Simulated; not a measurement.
Geometry relaxation, with input and output: CH₃AlFO (charge −1)

- system: CH₃AlFO, charge −1, SMILES [CH3][Al]([O-])[F]
- method: RKS revPBE/def2-SVP

It belongs to a series of runs on one base structure; here: end point A relaxed. Figures and captions count atoms from 1; the log counts them from 0 in places.

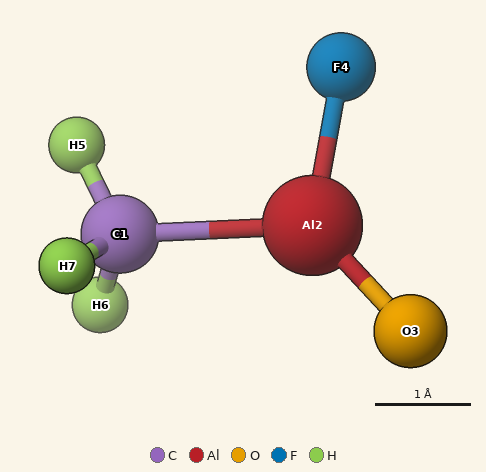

*The input geometry (ball-and-stick view, seen at a tilt; atoms are numbered from 1 in the order of the input). Sticks mark near contacts.*

Bond lengths as drawn: Al–C 2.07 Å, Al–F 1.73 Å, Al–O 1.59 Å and C–H 1.09 to 1.10 Å.

Key numbers:

| quantity | value |
| --- | --- |
| outcome | converged |
| total energy | −12440.2044 eV |
| mean-field energy | −12440.2044 eV |
| largest force (length of the vector) at the end | 0.002 eV/Å |
| hardware | 1 thread of an Arm (aarch64) CPU, shared host |
| wall time | 14 s |
| peak memory | 0.15 GiB |

The input:
```yaml
crystal:
  periodic: [false, false, false]
  atoms:
    - { symbol: C, position_ang: [-0.27479, 0.82331, -0.25188] }
    - { symbol: Al, position_ang: [0.45097, -0.99868, 0.40114] }
    - { symbol: O, position_ang: [1.65079, -1.36862, 1.38169] }
    - { symbol: F, position_ang: [-0.62312, -2.06845, -0.42598] }
    - { symbol: H, position_ang: [-1.13143, 0.77152, -0.9302] }
    - { symbol: H, position_ang: [-0.57788, 1.44894, 0.59475] }
    - { symbol: H, position_ang: [0.50546, 1.39197, -0.76952] }
total_charge: -1
basis:
  gaussian: { orbitals: def2-SVP }
hamiltonian:
  xc: revpbe
relax:
  f_tol: 0.015
  max_steps: 40
```

Launch command:
```bash
dft run input.yaml --threads 1 --pin off --max-ram 2048MiB --backend cpu --events-out ev --progress --plain --runs-dir out
```

Output:
```
The last accepted step is kept in [file] (removed where the run ends without a failure and the disk answers)
Engine: dft, aarch64-unknown-linux-gnu
Functional definition: revPBE
  parameter kappa = 1.245
  parameter beta = 0.06672455060314922
  exchange = pbe_x(kappa = kappa, mu = beta*pi^2/3)
  correlation = pbe_c(beta = beta)
816 factors; their error is unknown
mean field evaluation 1: about -12431.3416 eV, gradient 6.2e1 eV
mean field evaluation 2: about -12282.1927 eV, gradient 1.9e2 eV
mean field evaluation 4: about -12439.8644 eV, gradient 8.2e0 eV
mean field evaluation 8: about -12440.1142 eV, gradient 4.7e-1 eV
mean field evaluation 16: about -12440.0711 eV, gradient 8.7e-4 eV
mean field -12440.07108077 eV, -457.1641800354 hartree, gradient 3.0e-5 eV, S^2 0.000000; 0 other end points of the search recorded, 0 dependent functions left out
the calculation of the forces begins
reference -12440.07112683 eV, -457.1641817281 hartree; 20, 20 occupied and 55, 55 virtual orbitals, 816 factors
relax step   1: F+E_penalty+E_count = -12440.07108077 eV  Δ(F+E_penalty+E_count) = +0.000e0 eV  max|allowed force component| = 2.288e0 eV/Å  Δτ_max = 0.0000 Å  (27 SCF iters, accepted)
these checks for a lower state are left out or cut short: starts, cluster_reference, orbital_swaps, neighbouring_geometries, increment
816 factors; their error is unknown
mean field -12440.17549445 eV, -457.1680171671 hartree, gradient 1.2e-5 eV, S^2 0.000000; 0 other end points of the search recorded, 0 dependent functions left out
the calculation of the forces begins
reference -12440.17554039 eV, -457.1680188553 hartree; 20, 20 occupied and 55, 55 virtual orbitals, 816 factors
relax step   2: F+E_penalty+E_count = -12440.17549445 eV  Δ(F+E_penalty+E_count) = -1.044e-1 eV  max|allowed force component| = 1.023e0 eV/Å  Δτ_max = 0.0713 Å  (28 SCF iters, accepted)
these checks for a lower state are left out or cut short: starts, cluster_reference, orbital_swaps, neighbouring_geometries, increment
816 factors; their error is unknown
mean field evaluation 32: about -12440.2034 eV, gradient 2.3e-5 eV
mean field -12440.20344086 eV, -457.1690441787 hartree, gradient 2.3e-5 eV, S^2 0.000000; 0 other end points of the search recorded, 0 dependent functions left out
the calculation of the forces begins
reference -12440.20348669 eV, -457.1690458629 hartree; 20, 20 occupied and 55, 55 virtual orbitals, 816 factors
relax step   3: F+E_penalty+E_count = -12440.20344086 eV  Δ(F+E_penalty+E_count) = -2.795e-2 eV  max|allowed force component| = 1.134e-1 eV/Å  Δτ_max = 0.0337 Å  (28 SCF iters, accepted)
these checks for a lower state are left out or cut short: starts, cluster_reference, orbital_swaps, neighbouring_geometries, increment
816 factors; their error is unknown
mean field -12440.20373204 eV, -457.1690548796 hartree, gradient 1.0e-5 eV, S^2 0.000000; 0 other end points of the search recorded, 0 dependent functions left out
the calculation of the forces begins
reference -12440.20377788 eV, -457.1690565640 hartree; 20, 20 occupied and 55, 55 virtual orbitals, 816 factors
relax step   4: F+E_penalty+E_count = -12440.20373204 eV  Δ(F+E_penalty+E_count) = -2.912e-4 eV  max|allowed force component| = 5.576e-2 eV/Å  Δτ_max = 0.0147 Å  (30 SCF iters, accepted)
these checks for a lower state are left out or cut short: starts, cluster_reference, orbital_swaps, neighbouring_geometries, increment
816 factors; their error is unknown
mean field -12440.20427040 eV, -457.1690746639 hartree, gradient 1.2e-5 eV, S^2 0.000000; 0 other end points of the search recorded, 0 dependent functions left out
the calculation of the forces begins
reference -12440.20431626 eV, -457.1690763491 hartree; 20, 20 occupied and 55, 55 virtual orbitals, 816 factors
relax step   5: F+E_penalty+E_count = -12440.20427040 eV  Δ(F+E_penalty+E_count) = -5.384e-4 eV  max|allowed force component| = 2.308e-2 eV/Å  Δτ_max = 0.0101 Å  (29 SCF iters, accepted)
these checks for a lower state are left out or cut short: starts, cluster_reference, orbital_swaps, neighbouring_geometries, increment
816 factors; their error is unknown
mean field -12440.20439270 eV, -457.1690791585 hartree, gradient 1.0e-5 eV, S^2 0.000000; 0 other end points of the search recorded, 0 dependent functions left out
the calculation of the forces begins
reference -12440.20443861 eV, -457.1690808457 hartree; 20, 20 occupied and 55, 55 virtual orbitals, 816 factors
relax step   6: F+E_penalty+E_count = -12440.20439270 eV  Δ(F+E_penalty+E_count) = -1.223e-4 eV  max|allowed force component| = 1.406e-3 eV/Å  Δτ_max = 0.0074 Å  (30 SCF iters, accepted)
816 factors; their error is unknown
mean field evaluation 64: about -12440.2473 eV, gradient 5.5e-1 eV
```

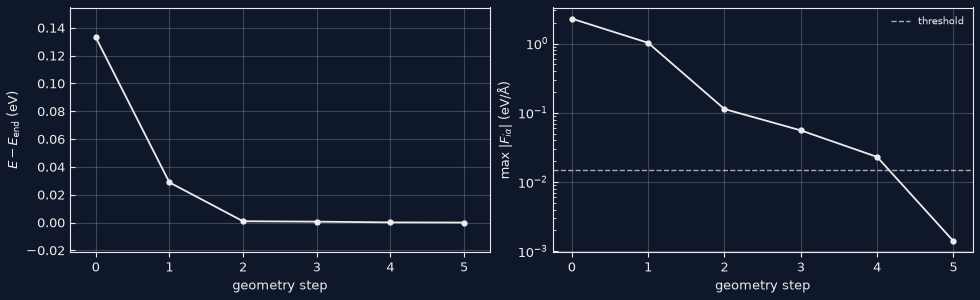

*Progress of the relaxation, step by step (the first geometry is step 0 here and step 1 in the log).*

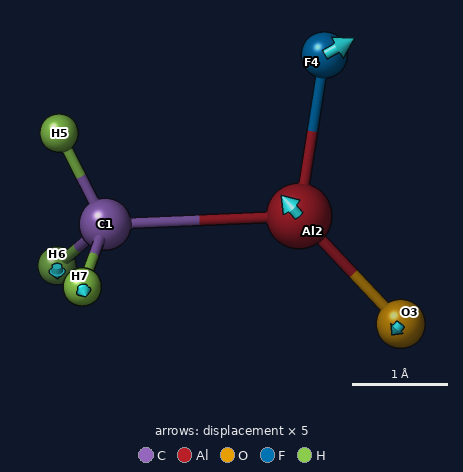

*The starting structure with the displacements as teal arrows, magnified 5 times (ball-and-stick view, seen at a tilt). The two geometries are laid on each other by the best rigid fit.*

The energy falls by 0.133 eV in 5 geometry steps. Largest force component: 2.3 eV/Å at the start, 0.0014 eV/Å at the end. The largest move after the best rigid fit is that of F4, 0.076 Å. By element the largest moves are F 0.076 Å, Al 0.062 Å, H 0.036 Å, O 0.033 Å, C 0.013 Å. Among the contacts that change: Al2–O3 1.593 → 1.661 Å, C1–Al2 2.067 → 2.032 Å, C1–H5 1.094 → 1.113 Å, C1–H6 1.095 → 1.114 Å. Among the angles that change: C1–Al2–F4 100.2° → 105.4°, C1–Al2–O3 131.6° → 128.7°, O3–Al2–F4 128.3° → 125.9°. (Atoms are counted from 1 in the order of the input.)

```
mean field -12440.20439270 eV, -457.1690791585 hartree, gradient 1.0e-5 eV, S^2 0.000000; 1 other end points of the search recorded, 0 dependent functions left out
the calculation of the forces begins
reference -12440.20443861 eV, -457.1690808457 hartree; 20, 20 occupied and 55, 55 virtual orbitals, 816 factors
Total energy: -12440.20443861 eV, -457.1690808457 hartree
Atom 0 at    -0.268436     0.832147    -0.245818 Å, force    -0.000846     0.001203    -0.001406 eV/Å
Atom 1 at     0.403967    -0.986543     0.363042 Å, force    -0.000971     0.000375    -0.000767 eV/Å
Atom 2 at     1.658144    -1.338577     1.393715 Å, force     0.001130     0.000558     0.001271 eV/Å
Atom 3 at    -0.619413    -2.144734    -0.430092 Å, force    -0.000471     0.000008    -0.001024 eV/Å
Atom 4 at    -1.143917     0.778063    -0.931671 Å, force     0.000658    -0.000683     0.001186 eV/Å
Atom 5 at    -0.564026     1.461941     0.624563 Å, force     0.000782    -0.000240     0.000110 eV/Å
Atom 6 at     0.533681     1.397693    -0.773739 Å, force    -0.000282    -0.001222     0.000630 eV/Å
Dipole moment:    -0.543459     0.403424    -0.455902 e Å
```

Trajectory as extended XYZ (Å, eV, eV/Å), 6 frames, from step=1 to step=6:
```
7
Properties=species:S:1:pos:R:3:forces:R:3 step=1 energy=-12440.07108
C    -0.2748    0.8233   -0.2519    0.4391  -0.6049   0.3801
Al    0.4510   -0.9987    0.4011   -2.2876   1.0750  -1.8860
O     1.6508   -1.3686    1.3817    2.0741  -0.6111   1.6950
F    -0.6231   -2.0684   -0.4260   -0.0775  -0.3505  -0.0493
H    -1.1314    0.7715   -0.9302   -0.4780  -0.2061  -0.3715
H    -0.5779    1.4489    0.5948   -0.1601   0.3672   0.5245
H     0.5055    1.3920   -0.7695    0.4899   0.3304  -0.2928
7
Properties=species:S:1:pos:R:3:forces:R:3 step=2 energy=-12440.17549
C    -0.2598    0.8382   -0.2402    0.0792  -0.2988   0.0745
Al    0.4108   -1.0011    0.3676   -0.9851   0.5603  -0.8095
O     1.6430   -1.3298    1.3747    1.0233  -0.3372   0.8364
F    -0.6279   -2.1396   -0.4272   -0.0295  -0.0523  -0.0240
H    -1.1262    0.7505   -0.9247   -0.1497   0.0487  -0.1215
H    -0.5701    1.4700    0.6179   -0.0474   0.0427   0.1218
H     0.5303    1.4117   -0.7682    0.1092   0.0365  -0.0778
7
Properties=species:S:1:pos:R:3:forces:R:3 step=3 energy=-12440.20344
C    -0.2690    0.8310   -0.2464   -0.0124  -0.0367   0.0006
Al    0.4033   -0.9902    0.3666   -0.1018   0.0996  -0.1134
O     1.6628   -1.3283    1.3899    0.0749  -0.0543   0.0727
F    -0.6269   -2.1386   -0.4314    0.0143  -0.0311   0.0201
H    -1.1430    0.7771   -0.9370    0.0481   0.0101   0.0382
H    -0.5669    1.4558    0.6275    0.0044   0.0079  -0.0304
H     0.5396    1.3932   -0.7691   -0.0276   0.0046   0.0121
7
Properties=species:S:1:pos:R:3:forces:R:3 step=4 energy=-12440.20373
C    -0.2672    0.8310   -0.2476    0.0103  -0.0111  -0.0183
Al    0.4101   -0.9896    0.3535   -0.0449   0.0359   0.0558
O     1.6588   -1.3308    1.3951    0.0023  -0.0197  -0.0324
F    -0.6300   -2.1442   -0.4233    0.0263  -0.0081  -0.0049
H    -1.1409    0.7792   -0.9364    0.0103   0.0021   0.0050
H    -0.5670    1.4530    0.6271    0.0044  -0.0067  -0.0045
H     0.5361    1.4015   -0.7684   -0.0088   0.0075  -0.0008
7
Properties=species:S:1:pos:R:3:forces:R:3 step=5 energy=-12440.20427
C    -0.2687    0.8312   -0.2457    0.0023  -0.0045  -0.0093
Al    0.4039   -0.9887    0.3614    0.0003   0.0231   0.0121
O     1.6616   -1.3325    1.3914   -0.0161  -0.0132  -0.0161
F    -0.6252   -2.1448   -0.4280    0.0130  -0.0046   0.0072
H    -1.1414    0.7793   -0.9357    0.0068   0.0014   0.0083
H    -0.5669    1.4588    0.6255    0.0007  -0.0028  -0.0050
H     0.5368    1.3967   -0.7688   -0.0069   0.0006   0.0028
7
Properties=species:S:1:pos:R:3:forces:R:3 step=6 energy=-12440.20439
C    -0.2684    0.8321   -0.2458   -0.0008   0.0012  -0.0014
Al    0.4040   -0.9865    0.3630   -0.0010   0.0004  -0.0008
O     1.6581   -1.3386    1.3937    0.0011   0.0006   0.0013
F    -0.6194   -2.1447   -0.4301   -0.0005   0.0000  -0.0010
H    -1.1439    0.7781   -0.9317    0.0007  -0.0007   0.0012
H    -0.5640    1.4619    0.6246    0.0008  -0.0002   0.0001
H     0.5337    1.3977   -0.7737   -0.0003  -0.0012   0.0006
```
